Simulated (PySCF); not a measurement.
# Geometry relaxation, with input and output: C2H5BS2Si

- system: C2H5BS2Si
- method: PBE0-D3(BJ)/def2-SVP geometry optimisation, gas phase (PySCF 2.14.0)

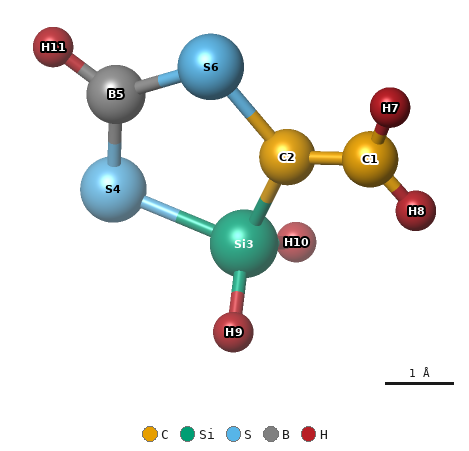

**Figure 1.** The starting structure (ball-and-stick view, seen at a tilt; atoms are numbered from 1 in the order of the input).

**Input**
```
{"job": {"xc": "PBE0", "basis": "def2-SVP", "d3": "d3bj", "grid": 1, "shake": 0.01, "kind": "geom"}, "charge": 0, "multiplicity": 1}
C      1.854810    -0.870760     0.312660
C      0.701350    -0.173130     0.117960
Si    -1.006820    -0.958370    -0.195470
S     -2.189950     0.807060    -0.384300
B     -0.962790     2.028370    -0.155740
S      0.741330     1.625700     0.147370
H      2.786820    -0.354810     0.479140
H      1.854920    -1.916170     0.289480
H     -1.457060    -1.698660     0.991920
H     -1.030780    -1.676140    -1.444050
H     -1.253720     3.161090    -0.174630
```

The first line tells a small driver script what to run in PySCF; the rest is the geometry in Å.

Hardware: 1 CPU thread, shared host.

Launched with:
```bash
OMP_NUM_THREADS=1 python <driver script> task.json out
```

**Log**
```
step   0  E = -1189.07179534  max force = 0.046181
step   1  E = -1189.07895942  max force = 0.008837
step   2  E = -1189.07942885  max force = 0.002255
step   3  E = -1189.07955071  max force = 0.001672
step   4  E = -1189.07957063  max force = 0.000753
step   5  E = -1189.07957471  max force = 0.000303
optimisation converged
```

**Trajectory as extended XYZ (Å, eV, eV/Å), 6 frames, from step=0 to step=5**
```
11
Properties=species:S:1:pos:R:3:forces:R:3 step=0 energy=-32356.29163
C     1.8548   -0.8708    0.3127   -1.6094   2.3747  -0.2802
C     0.7014   -0.1731    0.1180    0.8963  -0.3471   0.1266
Si   -1.0068   -0.9584   -0.1955    0.8994   1.2098   0.7325
S    -2.1900    0.8071   -0.3843   -1.5765  -0.3891  -0.3119
B    -0.9628    2.0284   -0.1557    0.9152  -0.1859   0.2189
S     0.7413    1.6257    0.1474    0.3139  -0.5536   0.0470
H     2.7868   -0.3548    0.4791    0.5700   0.1842   0.1144
H     1.8549   -1.9162    0.2895    0.0572  -1.9455  -0.0074
H    -1.4571   -1.6987    0.9919   -0.1440  -0.4469   0.1284
H    -1.0308   -1.6761   -1.4441   -0.0879  -0.7424  -0.7113
H    -1.2537    3.1611   -0.1746   -0.2343   0.8419  -0.0570
11
Properties=species:S:1:pos:R:3:forces:R:3 step=1 energy=-32356.48657
C     1.8770   -0.8142    0.0454    0.0412  -0.4544   0.2649
C     0.7220   -0.1397    0.1124   -0.1050   0.0642  -0.1506
Si   -0.9875   -0.9162   -0.0934    0.0609  -0.1513  -0.1332
S    -2.2966    0.7904   -0.2399    0.1951   0.1348   0.0512
B    -0.9976    2.0221    0.0335   -0.2640  -0.0486  -0.0388
S     0.7218    1.6284    0.2939    0.0534  -0.0361  -0.0135
H     2.8507   -0.3221    0.1428   -0.0069   0.0116  -0.0489
H     1.8891   -1.9163   -0.0402   -0.0163   0.3815  -0.0788
H    -1.3830   -1.8060    1.0349    0.0175   0.0602   0.1013
H    -1.0516   -1.7417   -1.3380    0.0062   0.0598   0.0154
H    -1.3061    3.1857    0.0401    0.0180  -0.0215   0.0310
11
Properties=species:S:1:pos:R:3:forces:R:3 step=2 energy=-32356.49935
C     1.8728   -0.8214    0.0631    0.0205  -0.0706   0.0571
C     0.7212   -0.1376    0.1021   -0.0076   0.0575  -0.0974
Si   -0.9800   -0.9198   -0.1022    0.0012  -0.0913  -0.0372
S    -2.2884    0.7883   -0.2471    0.0403   0.0725   0.0087
B    -1.0045    2.0254    0.0306   -0.1160  -0.0793   0.0151
S     0.7192    1.6306    0.2789    0.0591  -0.0167   0.0149
H     2.8496   -0.3350    0.1569   -0.0072   0.0122   0.0026
H     1.8782   -1.9101   -0.0620   -0.0085   0.0536   0.0050
H    -1.3661   -1.7852    1.0507    0.0119   0.0421   0.0306
H    -1.0461   -1.7513   -1.3398   -0.0105   0.0218   0.0005
H    -1.3177    3.1864    0.0606    0.0166  -0.0019   0.0001
11
Properties=species:S:1:pos:R:3:forces:R:3 step=3 energy=-32356.50266
C     1.8739   -0.8226    0.0683    0.0048   0.0860   0.0019
C     0.7227   -0.1366    0.0795    0.0066   0.0008  -0.0248
Si   -0.9788   -0.9220   -0.1145    0.0106  -0.0231   0.0109
S    -2.2890    0.7870   -0.2488   -0.0151   0.0066  -0.0081
B    -1.0084    2.0186    0.0358   -0.0093   0.0018   0.0076
S     0.7216    1.6293    0.2631   -0.0074  -0.0062  -0.0010
H     2.8466   -0.3303    0.1721    0.0071  -0.0125   0.0137
H     1.8817   -1.9079   -0.0547    0.0009  -0.0719  -0.0002
H    -1.3517   -1.7658    1.0587    0.0101   0.0075  -0.0011
H    -1.0601   -1.7582   -1.3464   -0.0116  -0.0006  -0.0026
H    -1.3203    3.1791    0.0785    0.0032   0.0116   0.0036
11
Properties=species:S:1:pos:R:3:forces:R:3 step=4 energy=-32356.50321
C     1.8761   -0.8203    0.0684   -0.0175   0.0187   0.0005
C     0.7244   -0.1344    0.0673    0.0289   0.0065   0.0007
Si   -0.9765   -0.9231   -0.1195    0.0053   0.0087   0.0076
S    -2.2908    0.7847   -0.2491   -0.0222  -0.0119  -0.0081
B    -1.0136    2.0182    0.0371    0.0190   0.0046   0.0062
S     0.7191    1.6310    0.2531   -0.0081   0.0065  -0.0032
H     2.8511   -0.3350    0.1832   -0.0090   0.0132   0.0030
H     1.8808   -1.9072   -0.0498    0.0050  -0.0387  -0.0026
H    -1.3391   -1.7595    1.0617    0.0051  -0.0057  -0.0039
H    -1.0672   -1.7625   -1.3485   -0.0078  -0.0038  -0.0002
H    -1.3262    3.1785    0.0880    0.0013   0.0018   0.0001
11
Properties=species:S:1:pos:R:3:forces:R:3 step=5 energy=-32356.50332
C     1.8766   -0.8201    0.0681   -0.0002   0.0129   0.0061
C     0.7253   -0.1338    0.0629   -0.0073  -0.0131   0.0014
Si   -0.9754   -0.9239   -0.1209   -0.0007   0.0156   0.0011
S    -2.2923    0.7828   -0.2485   -0.0087  -0.0089  -0.0019
B    -1.0153    2.0173    0.0374    0.0112   0.0015   0.0026
S     0.7183    1.6316    0.2483   -0.0023   0.0011  -0.0032
H     2.8479   -0.3286    0.1877    0.0089  -0.0094  -0.0042
H     1.8854   -1.9085   -0.0476   -0.0001   0.0121   0.0003
H    -1.3326   -1.7595    1.0622    0.0017  -0.0072  -0.0016
H    -1.0716   -1.7645   -1.3488   -0.0026  -0.0022   0.0009
H    -1.3279    3.1776    0.0910    0.0000  -0.0025  -0.0015
```

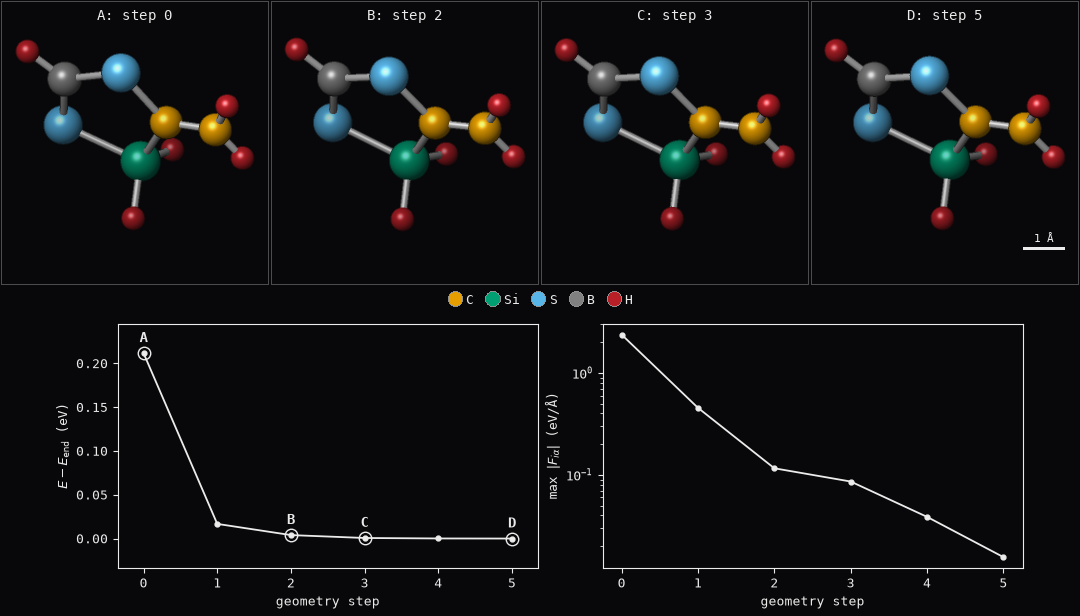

**Figure 2.** Frames of the relaxation (ball-and-stick view, seen at a tilt) above the curves, on which the letters mark them (steps are counted from 0).

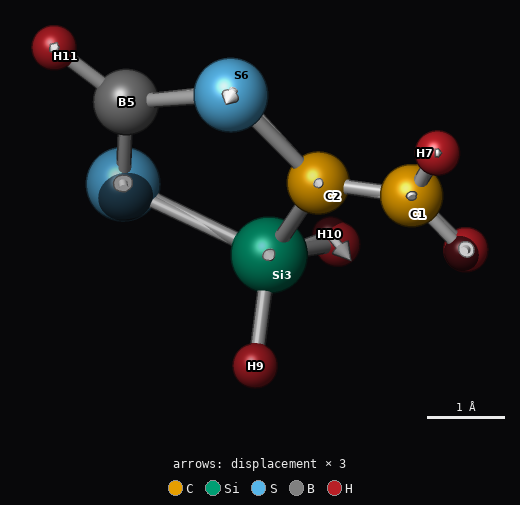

**Figure 3.** Start (faint) and end (solid) with the displacements as white arrows, magnified 3 times (ball-and-stick view, seen at a tilt). The two geometries are laid on each other by the best rigid fit. After 5 geometry steps the energy has fallen by 0.212 eV. The largest force component goes from 2.4 to 0.016 eV/Å. The atom that moves furthest after the best rigid fit is H10 (0.15 Å). Largest moves by element: H 0.15 Å, S 0.12 Å, Si 0.06 Å, C 0.04 Å, B 0.02 Å. Distances before and after: S4–B5 1.746 → 1.799 Å, Si3–H10 1.440 → 1.491 Å, C1–H8 1.046 → 1.095 Å, B5–H11 1.170 → 1.203 Å. Among the angles that change: H9–Si3–H10 116.4° → 108.8°, Si3–S4–B5 100.2° → 95.7°, C2–Si3–S4 99.8° → 103.0°. (Atoms are counted from 1 in the order of the input.)

**Summary**

| quantity | value |
| --- | --- |
| outcome | converged |
| total energy | −1189.079575 hartree |
| dipole moment | 2.07 D |
| point group | C1 |
| wall time | 36 s |
| peak memory | 0.51 GiB |

Hardware: one thread of Arm Neoverse V1. The machine was shared with other jobs.
